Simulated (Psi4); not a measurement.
CF₃ (charge +1): single-point calculation

The run: single-point calculation of CF₃, charge +1, SMILES F[C+](F)F. Method and program: TPSSh/def2-TZVPP, RKS (Psi4 1.11).

The geometry comes from this level: PBE0-D4/def2-TZVP.

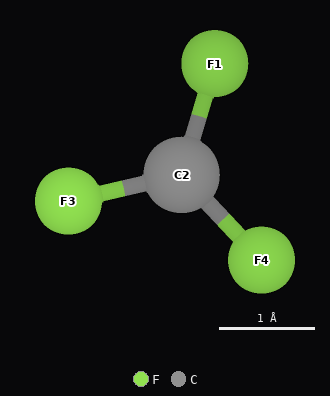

**Figure 1.** The input geometry (ball-and-stick view, seen on its broad side; atoms are numbered from 1 in the order of the input). Bond lengths as drawn: C–F 1.23 Å.

**Input file (calc.py)**
```python
import psi4

psi4.set_memory(1600000000)
psi4.set_num_threads(1)
psi4.core.set_output_file('run.log', False)

molecule = psi4.geometry("""
1 1
F      0.698600    -0.114600     1.005400
C      0.000000     0.000000     0.000000
F     -0.609500    -0.973400    -0.439400
F     -0.089000     1.088000    -0.566000
symmetry c1
""")

psi4.set_options({
    'basis': 'def2-TZVPP',
    'scf_type': 'df',
    'scf_initial_accelerator': 'none',
})

e_tot = psi4.energy("TPSSH", molecule=molecule)
print(f'TPSSH energy: {e_tot:.10f} Eh')
```

Run on 1 thread of Intel Xeon (Sapphire Rapids), 16 GiB of memory available, shared host.

Launched with:
```bash
python calc.py
```

**Output**
```
=> Loading Basis Set <=

    Name: DEF2-TZVPP
    Role: ORBITAL
    Keyword: BASIS

         ---------------------------------------------------------
                                   SCF
                              RKS Reference
                        1 Threads,   1525 MiB Core
         ---------------------------------------------------------

  ==> Geometry <==

    Molecular point group: c1
    Full point group: C1

    Geometry (in Angstrom), charge = 1, multiplicity = 1:

       Center              X                  Y                   Z               Mass
    ------------   -----------------  -----------------  -----------------  -----------------
         F            0.698572464171    -0.114600000000     1.005400000000    18.998403162730
         C           -0.000027535829    -0.000000000000     0.000000000000    12.000000000000
         F           -0.609527535829    -0.973400000000    -0.439400000000    18.998403162730
         F           -0.089027535829     1.088000000000    -0.566000000000    18.998403162730

  Running in c1 symmetry.

  Rotational constants: A =      0.39125  B =      0.39120  C =      0.19561 [cm^-1]
  Rotational constants: A =  11729.33360  B =  11727.96025  C =   5864.32344 [MHz]
  Nuclear repulsion =  130.092792016670501

  Charge       = 1
  Multiplicity = 1
  Electrons    = 32
  Nalpha       = 16
  Nbeta        = 16

  ==> Algorithm <==

  SCF Algorithm Type is DF.
  DIIS enabled.
  MOM disabled.
  Fractional occupation disabled.
  Guess Type is SAD.
  Energy threshold   = 1.00e-06
  Density threshold  = 1.00e-06
  Integral threshold = 1.00e-12

  ==> Primary Basis <==

  Basis Set: DEF2-TZVPP
    Blend: DEF2-TZVPP
    Number of shells: 44
    Number of basis functions: 124
    Number of Cartesian functions: 144
    Spherical Harmonics?: true
    Max angular momentum: 3

  ==> DFT Potential <==

   => LibXC <=

    Version 7.1.2

   => Composite Functional: TPSSH <=

    TPSSh Hyb-GGA Exchange-Correlation Functional

    Deriv               =              1
    GGA                 =           TRUE
    Meta                =           TRUE

    Exchange Hybrid     =           TRUE
    MP2 Hybrid          =          FALSE

   => Exchange Functionals <=

    0.9000   Tao, Perdew, Staroverov & Scuseria

   => Exact (HF) Exchange <=

    0.1000               HF

   => Correlation Functionals <=

    1.0000   Tao, Perdew, Staroverov & Scuseria

   => LibXC Density Thresholds  <==

    XC_HYB_MGGA_XC_TPSSH:  1.00E-15

   => Molecular Quadrature <=

    Radial Scheme          =       TREUTLER
    Pruning Scheme         =           NONE
    Nuclear Scheme         =       TREUTLER

    Blocking Scheme        =         OCTREE
    BS radius alpha        =              1
    Pruning alpha          =              1
    Radial Points          =             75
    Spherical Points       =            302
    Total Points           =          87990
    Total Blocks           =            718
    Max Points             =            256
    Max Functions          =            121
    Weights Tolerance      =       1.00E-15

   => Loading Basis Set <=

    Name: (DEF2-TZVPP AUX)
    Role: JKFIT
    Keyword: DF_BASIS_SCF

  ==> Integral Setup <==

  DFHelper Memory: AOs need 0.039 GiB; user supplied 0.484 GiB.
  SCF_SUBTYPE=INCORE selected. In-core MEM_DF algorithm will be used.
  Using in-core AOs.

  ==> MemDFJK: Density-Fitted J/K Matrices <==

    J tasked:                   Yes
    K tasked:                   Yes
    wK tasked:                   No
    Memory [MiB]:               495
    Algorithm:                 Core
    Schwarz Cutoff:           1E-12
    Mask sparsity (%):       1.2097
    Fitting Condition:        1E-10

   => Auxiliary Basis Set <=

  Basis Set: (DEF2-TZVPP AUX)
    Blend: DEF2-UNIVERSAL-JKFIT
    Number of shells: 100
    Number of basis functions: 306
    Number of Cartesian functions: 368
    Spherical Harmonics?: true
    Max angular momentum: 4

  Cached 100.0% of DFT collocation blocks in 0.634 [GiB].

  Minimum eigenvalue in the overlap matrix is 1.1937046154E-03.
  Reciprocal condition number of the overlap matrix is 2.1084058125E-04.
    Using symmetric orthogonalization.

  ==> Pre-Iterations <==

  SCF Guess: Superposition of Atomic Densities via on-the-fly atomic UHF (no occupation information).

   -------------------------
    Irrep   Nso     Nmo
   -------------------------
     A        124     124
   -------------------------
    Total     124     124
   -------------------------

  ==> Iterations <==

                           Total Energy        Delta E     RMS |[F,P]|

   @DF-RKS iter SAD:  -337.82846712405876   -3.37828e+02   0.00000e+00
   @DF-RKS iter   1:  -337.33368213105848    4.94785e-01   3.21278e-03 DIIS
   @DF-RKS iter   2:  -337.25111404783524    8.25681e-02   5.34213e-03 DIIS
   @DF-RKS iter   3:  -337.37731973864840   -1.26206e-01   1.88596e-04 DIIS
   @DF-RKS iter   4:  -337.37749021390260   -1.70475e-04   1.24066e-05 DIIS
   @DF-RKS iter   5:  -337.37749071225841   -4.98356e-07   2.94857e-06 DIIS
   @DF-RKS iter   6:  -337.37749074885886   -3.66005e-08   6.69603e-07 DIIS
  Energy and wave function converged.

  ==> Post-Iterations <==

   Electrons on quadrature grid:
      Ntotal   =   31.9999913497 ; deviation = -8.650e-06

    Orbital Energies [Eh]
    ---------------------

    Doubly Occupied:

       1A    -25.026563     2A    -25.026553     3A    -25.026542
       4A    -10.768673     5A     -1.708545     6A     -1.619771
       7A     -1.619767     8A     -1.029323     9A     -0.961756
      10A     -0.961751    11A     -0.926387    12A     -0.808122
      13A     -0.808113    14A     -0.795572    15A     -0.795569
      16A     -0.755361

    Virtual:

      17A     -0.403292    18A     -0.251397    19A     -0.072928
      20A     -0.072916    21A     -0.057781    22A     -0.052473
      23A      0.020495    24A      0.020511    25A      0.197756
      26A      0.221936    27A      0.221944    28A      0.279597
      29A      0.279606    30A      0.396710    31A      0.396735
      32A      0.410803    33A      0.441678    34A      0.448138
      35A      0.448148    36A      0.464183    37A      0.634741
      38A      0.647226    39A      0.647241    40A      0.869470
      41A      0.869481    42A      0.976121    43A      1.139352
      44A      1.304803    45A      1.304811    46A      1.468591
      47A      1.468624    48A      1.573490    49A      1.743717
      50A      1.815528    51A      1.815561    52A      1.879141
      53A      1.881559    54A      2.005625    55A      2.005633
      56A      2.084722    57A      2.087124    58A      2.087166
      59A      2.352449    60A      2.352466    61A      2.510997
      62A      2.511002    63A      2.545678    64A      2.690734
      65A      2.690744    66A      2.760117    67A      2.797985
      68A      2.813988    69A      2.814004    70A      2.996694
      71A      2.996711    72A      3.321983    73A      3.361967
      74A      3.362118    75A      3.385293    76A      3.458303
      77A      3.458358    78A      3.511308    79A      3.511338
      80A      3.680952    81A      3.950716    82A      4.460060
      83A      4.687179    84A      4.687197    85A      6.449144
      86A      6.501633    87A      6.501704    88A      6.502108
      89A      6.504700    90A      6.508173    91A      6.508298
      92A      6.599245    93A      6.599269    94A      6.700528
      95A      6.700565    96A      6.771915    97A      6.829603
      98A      6.829670    99A      6.850362   100A      7.203245
     101A      7.203321   102A      7.313889   103A      7.313939
     104A      7.343425   105A      7.851928   106A      7.894030
     107A      7.985080   108A      7.985105   109A      8.036082
     110A      8.036278   111A      8.059228   112A      8.425699
     113A      8.484879   114A      8.484944   115A      8.569494
     116A      8.569522   117A      8.700314   118A      8.713661
     119A      8.713762   120A      9.060638   121A     23.387968
     122A     56.676468   123A     56.850805   124A     56.850834

    Final Occupation by Irrep:
              A
    DOCC [    16 ]
    NA   [    16 ]
    NB   [    16 ]

  @DF-RKS Final Energy:  -337.37749074885886

   => Energetics <=

    Nuclear Repulsion Energy =            130.0927920166705007
    One-Electron Energy =                -715.1160920206621086
    Two-Electron Energy =                 280.6329558831831719
    DFT Exchange-Correlation Energy =     -32.9871466280504464
    Empirical Dispersion Energy =           0.0000000000000000
    VV10 Nonlocal Energy =                  0.0000000000000000
    Total Energy =                       -337.3774907488588610

Computation Completed

Properties will be evaluated at   0.000000,   0.000000,   0.000000 [a0]

Properties computed using the SCF density matrix

 Multipole Moments:

 ------------------------------------------------------------------------------------
     Multipole            Electronic (a.u.)      Nuclear  (a.u.)        Total (a.u.)
 ------------------------------------------------------------------------------------

 L = 1.  Multiply by 2.5417464519 to convert [e a0] to [Debye]
 Dipole X            :         -0.0000171           -0.0000164           -0.0000335
 Dipole Y            :          0.0000395            0.0000000            0.0000395
 Dipole Z            :          0.0000032            0.0000000            0.0000032
 Magnitude           :                                                    0.0000519

 ------------------------------------------------------------------------------------

	total time  =          5 seconds =       0.08 minutes
```

**Standard output**
```
TPSSH energy: -337.3774907489 Eh
```

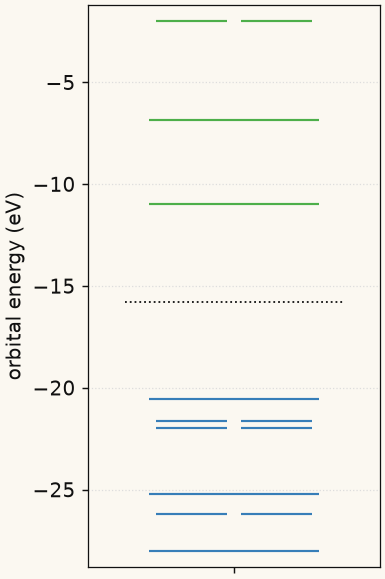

**Figure 2.** Orbital energies near the frontier; the dotted line parts filled from empty levels, and levels within 0.02 eV of each other stand side by side. Highest filled −20.55 eV, lowest empty −10.97 eV, 9.58 eV apart.

**Summary**

```json
{"quantity": "outcome", "value": "converged"}
{"quantity": "total energy", "value": "−337.377491 hartree"}
{"quantity": "basis functions", "value": "124"}
{"quantity": "HOMO", "value": "−20.55 eV"}
{"quantity": "LUMO", "value": "−10.97 eV"}
{"quantity": "wall time", "value": "6.3 s"}
{"quantity": "peak memory", "value": "0.86 GiB"}
```
